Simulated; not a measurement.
Run report: AlSiH₄Cl₂OF, geometry relaxation (part 1 of 2)

System: AlSiH₄Cl₂OF.
Method: RKS B3LYP-D4/def2-SVP.

The input holds or restrains some coordinates. It belongs to a series of runs on one base structure; here: pulled along the bonds that form and break, towards end A. Figures and captions count atoms from 1; the log counts them from 0 in places.

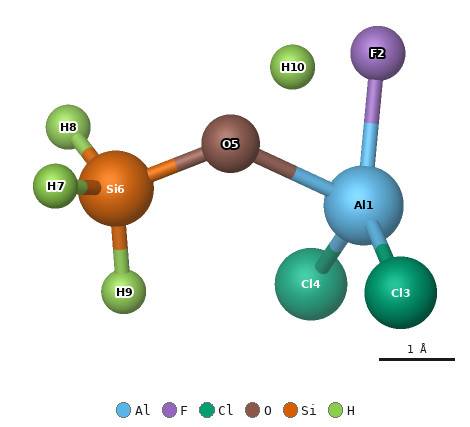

The input geometry (ball-and-stick view, seen at a tilt; atoms are numbered from 1 in the order of the input). Sticks mark near contacts.

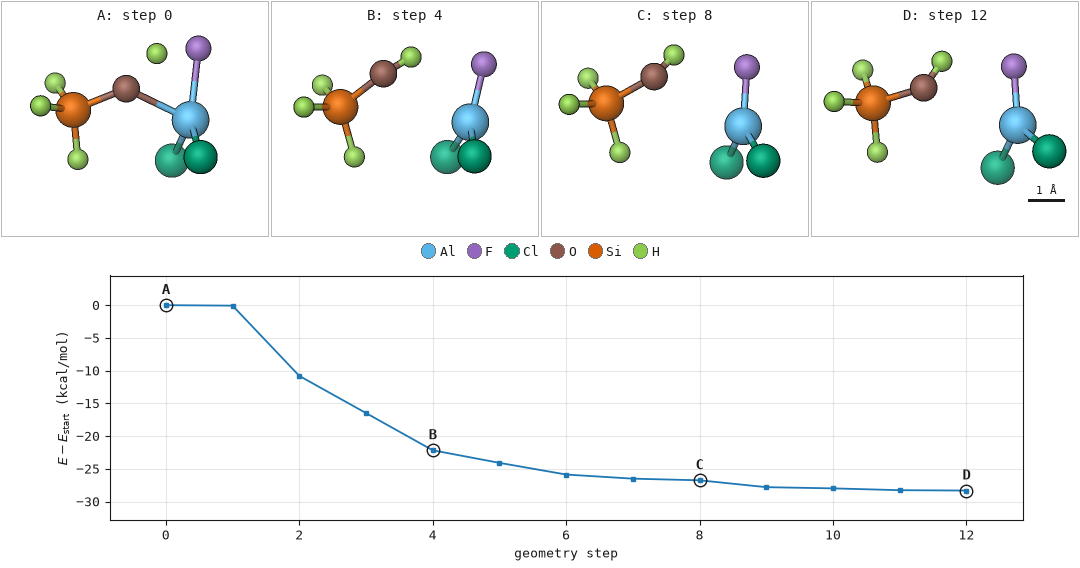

Frames of the restrained relaxation (ball-and-stick view, seen on its broad side) above the curves, on which the letters mark them (the first geometry is step 0 here and step 1 in the log).

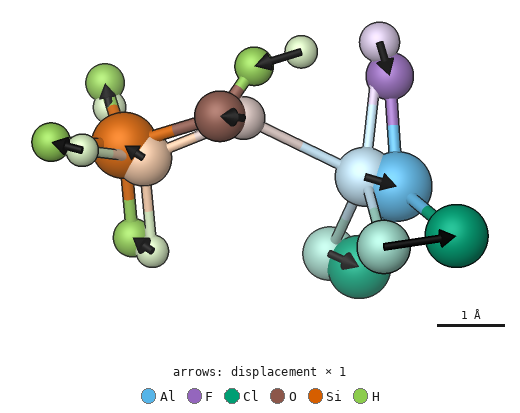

Start (faint) and end (solid) with the displacements as black arrows, at true length (ball-and-stick view, seen on its broad side). The two geometries are laid on each other by the best rigid fit. The largest move after the best rigid fit is that of Cl3, 1.13 Å. By element the largest moves are Cl 1.13 Å, H 0.76 Å, F 0.54 Å, Al 0.51 Å, O 0.45 Å, Si 0.35 Å. Distances before and after: Al1–O5 2.080 → 2.959 Å, Al1–F2 2.040 → 1.679 Å, O5–H10 1.345 → 0.985 Å, Al1–Cl3 2.230 → 2.080 Å. New bonds form: O5–H10 (1.35 → 0.99 Å). Bonds break: Al1–O5 (2.08 → 2.96 Å). Among the angles that change: Cl3–Al1–Cl4 120.0° → 122.9°, F2–Al1–Cl4 120.0° → 117.6°. After 12 geometry steps the energy has fallen by 28.3 kcal/mol. Largest force component: 3.4 eV/Å at the start, 0.95 eV/Å at the end. (Atoms are counted from 1 in the order of the input.)

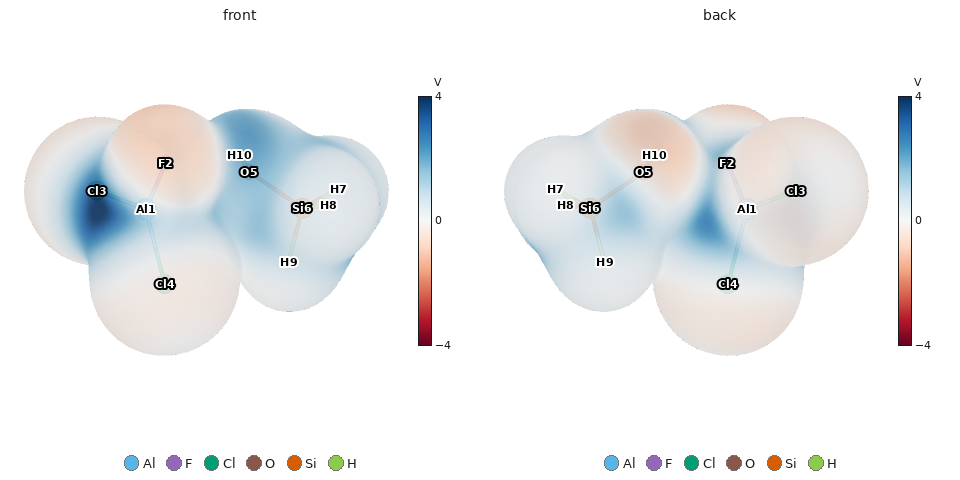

The molecular electrostatic potential painted on the density surface at 0.002 e/bohr³, seen face on and from behind; red is negative and blue positive. A positive charge is drawn to the negative regions and a negative charge to the positive ones.

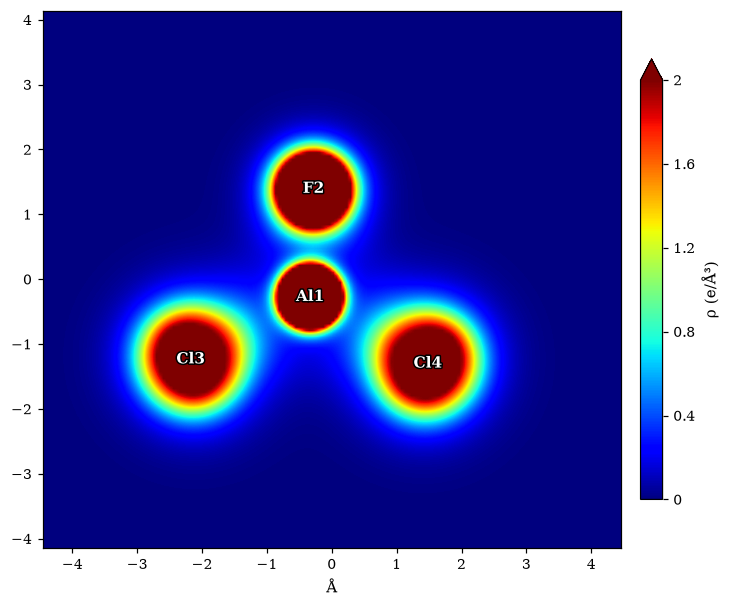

Total electron density on the plane of atoms Cl3, Al1 and Cl4.

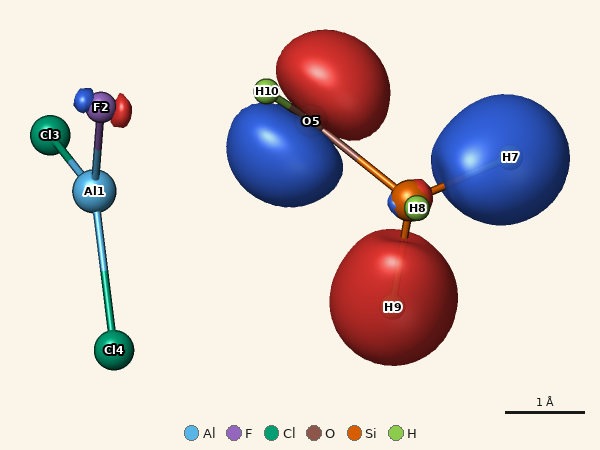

The HOMO at ±0.15 Å⁻³ᐟ² (blue and red are the two phases), seen at a tilt. It lies mainly on O5 (45 %), Si6 (20 %), H7 (15 %) and H9 (15 %). Its energy is −8.75 eV.

These pictures come from the run below.

## Input file
```yaml
crystal:
  periodic: [false, false, false]
  atoms:
    - { symbol: Al, position_ang: [0.0, 0.0, 0.0] }
    - { symbol: F, position_ang: [0.0, 0.0, 2.04] }
    - { symbol: Cl, position_ang: [1.9312, 0.0, -1.115] }
    - { symbol: Cl, position_ang: [-1.9312, 0.0, -1.115] }
    - { symbol: O, position_ang: [0.0869, -1.972, 0.6559] }
    - { symbol: Si, position_ang: [-0.6831, -3.2686, -0.0846] }
    - { symbol: H, position_ang: [0.2217, -4.4137, -0.1261] }
    - { symbol: H, position_ang: [-1.8799, -3.6221, 0.6732] }
    - { symbol: H, position_ang: [-1.0612, -2.8984, -1.4453] }
    - { symbol: H, position_ang: [0.0526, -1.1932, 1.752] }
basis:
  gaussian: { orbitals: def2-SVP }
hamiltonian:
  xc: b3lyp
  dispersion: d4
relax:
  f_tol: 0.15
  max_steps: 25
  restrain:
    - { distance: [0, 4], at: 2.98, k: 30.0 }
    - { distance: [9, 1], at: 2.12, k: 30.0 }
    - { distance: [0, 1], at: 1.69, k: 30.0 }
    - { distance: [9, 4], at: 1.01, k: 30.0 }
output:
  orbitals: {}
```

Launch command:
```bash
dft run input.yaml --threads 4 --pin off --max-ram 5120MiB --backend cpu --events-out ev --progress --plain --runs-dir out
```

## The program's output
```
The last accepted step is kept in [file] (removed where the run ends without a failure and the disk answers)
Engine: dft, aarch64-unknown-linux-gnu
Functional definition: B3LYP
  parameter a0 = 0.2
  parameter ax = 0.72
  parameter ac = 0.81
  exchange = (1 - a0 - ax)*slater_x + ax*b88_x + a0*exact_x
  correlation = (1 - ac)*vwn_rpa_c + ac*lyp_c
1188 factors; integrals over basis functions are off by at most 5.0e-4 eV
mean field evaluation 1: about -44334.4759 eV, gradient 5.6e1 eV
mean field evaluation 2: about -44320.0276 eV, gradient 1.0e2 eV
mean field evaluation 4: about -44340.1524 eV, gradient 6.6e0 eV
mean field evaluation 8: about -44340.2365 eV, gradient 8.4e-2 eV
mean field evaluation 16: about -44340.2365 eV, gradient 3.5e-5 eV
mean field -44340.23648816 eV, -1629.4736360481 hartree, gradient 3.5e-5 eV, S^2 0.000000; 0 other end points of the search recorded, 0 dependent functions left out
the calculation of the forces begins
reference -44340.23677833 eV, -1629.4736467117 hartree; 41, 41 occupied and 79, 79 virtual orbitals, 1188 factors
relax step   1: F+E_penalty+E_count = -44340.70011529 eV  Δ(F+E_penalty+E_count) = +0.000e0 eV  max|allowed force component| = 3.445e0 eV/Å  E_restraint = 27.58953508 eV  max|allowed force component, restraints' pulls added| = 3.223e1 eV/Å  Δτ_max = 0.0000 Å  (27 SCF iters, accepted)
  distance Al 0 - O 4 = 2.0800 Å
  distance H 9 - F 1 = 1.2286 Å
  distance Al 0 - F 1 = 2.0400 Å
  distance H 9 - O 4 = 1.3450 Å
these checks for a lower state are left out or cut short: starts, cluster_reference, orbital_swaps, neighbouring_geometries, increment
1188 factors; integrals over basis functions are off by at most 5.6e-4 eV
mean field -44340.24389895 eV, -1629.4739083898 hartree, gradient 7.4e-6 eV, S^2 0.000000; 0 other end points of the search recorded, 0 dependent functions left out
[... from here on the field's lines of each further geometry are left out, up to the last ...]
relax step   2: F+E_penalty+E_count = -44340.70332557 eV  Δ(F+E_penalty+E_count) = -3.210e-3 eV  max|allowed force component| = 4.410e0 eV/Å  E_restraint = 11.35733473 eV  max|allowed force component, restraints' pulls added| = 2.251e1 eV/Å  Δτ_max = 0.1949 Å  (34 SCF iters, accepted)
relax step   3: F+E_penalty+E_count = -44341.16845893 eV  Δ(F+E_penalty+E_count) = -4.651e-1 eV  max|allowed force component| = 2.689e0 eV/Å  E_restraint = 3.01467211 eV  max|allowed force component, restraints' pulls added| = 8.680e0 eV/Å  Δτ_max = 0.1948 Å  (29 SCF iters, accepted)
relax step   4: F+E_penalty+E_count = -44341.41477303 eV  Δ(F+E_penalty+E_count) = -2.463e-1 eV  max|allowed force component| = 1.797e0 eV/Å  E_restraint = 0.16778128 eV  max|allowed force component, restraints' pulls added| = 2.346e0 eV/Å  Δτ_max = 0.1947 Å  (29 SCF iters, accepted)
relax step   5: F+E_penalty+E_count = -44341.66141581 eV  Δ(F+E_penalty+E_count) = -2.466e-1 eV  max|allowed force component| = 1.884e0 eV/Å  E_restraint = 0.05552469 eV  max|allowed force component, restraints' pulls added| = 1.103e0 eV/Å  Δτ_max = 0.2000 Å  (28 SCF iters, accepted)
relax step   6: F+E_penalty+E_count = -44341.74472990 eV  Δ(F+E_penalty+E_count) = -8.331e-2 eV  max|allowed force component| = 1.574e0 eV/Å  E_restraint = 0.01204755 eV  max|allowed force component, restraints' pulls added| = 1.372e0 eV/Å  Δτ_max = 0.1948 Å  (29 SCF iters, accepted)
relax step   7: F+E_penalty+E_count = -44341.82216533 eV  Δ(F+E_penalty+E_count) = -7.744e-2 eV  max|allowed force component| = 1.375e0 eV/Å  E_restraint = 0.01067433 eV  max|allowed force component, restraints' pulls added| = 6.891e-1 eV/Å  Δτ_max = 0.1998 Å  (29 SCF iters, accepted)
relax step   8: F+E_penalty+E_count = -44341.84947726 eV  Δ(F+E_penalty+E_count) = -2.731e-2 eV  max|allowed force component| = 1.199e0 eV/Å  E_restraint = 0.02301276 eV  max|allowed force component, restraints' pulls added| = 8.928e-1 eV/Å  Δτ_max = 0.1950 Å  (29 SCF iters, accepted)
relax step   9: F+E_penalty+E_count = -44341.86034639 eV  Δ(F+E_penalty+E_count) = -1.087e-2 eV  max|allowed force component| = 1.101e0 eV/Å  E_restraint = 0.00999019 eV  max|allowed force component, restraints' pulls added| = 5.717e-1 eV/Å  Δτ_max = 0.0879 Å  (29 SCF iters, accepted)
relax step  10: F+E_penalty+E_count = -44341.90580665 eV  Δ(F+E_penalty+E_count) = -4.546e-2 eV  max|allowed force component| = 9.727e-1 eV/Å  E_restraint = 0.01620592 eV  max|allowed force component, restraints' pulls added| = 1.030e-1 eV/Å  Δτ_max = 0.1994 Å  (28 SCF iters, accepted)
relax step  11: F+E_penalty+E_count = -44341.91378663 eV  Δ(F+E_penalty+E_count) = -7.980e-3 eV  max|allowed force component| = 9.899e-1 eV/Å  E_restraint = 0.01340192 eV  max|allowed force component, restraints' pulls added| = 3.271e-1 eV/Å  Δτ_max = 0.1948 Å  (28 SCF iters, accepted)
relax step  12: F+E_penalty+E_count = -44341.92579841 eV  Δ(F+E_penalty+E_count) = -1.201e-2 eV  max|allowed force component| = 8.604e-1 eV/Å  E_restraint = 0.01762361 eV  max|allowed force component, restraints' pulls added| = 2.266e-1 eV/Å  Δτ_max = 0.0909 Å  (29 SCF iters, accepted)
the calculation of the forces begins
reference -44341.51312922 eV, -1629.5205517416 hartree; 41, 41 occupied and 79, 79 virtual orbitals, 1189 factors
```

Timing: the B3LYP-D4/def2-SVP relaxation behind this (10 atoms in its input) took 27 s on 4 threads of Arm Neoverse V2, with a peak memory of 0.32 GiB. The host was shared with other jobs. The program was a development build.
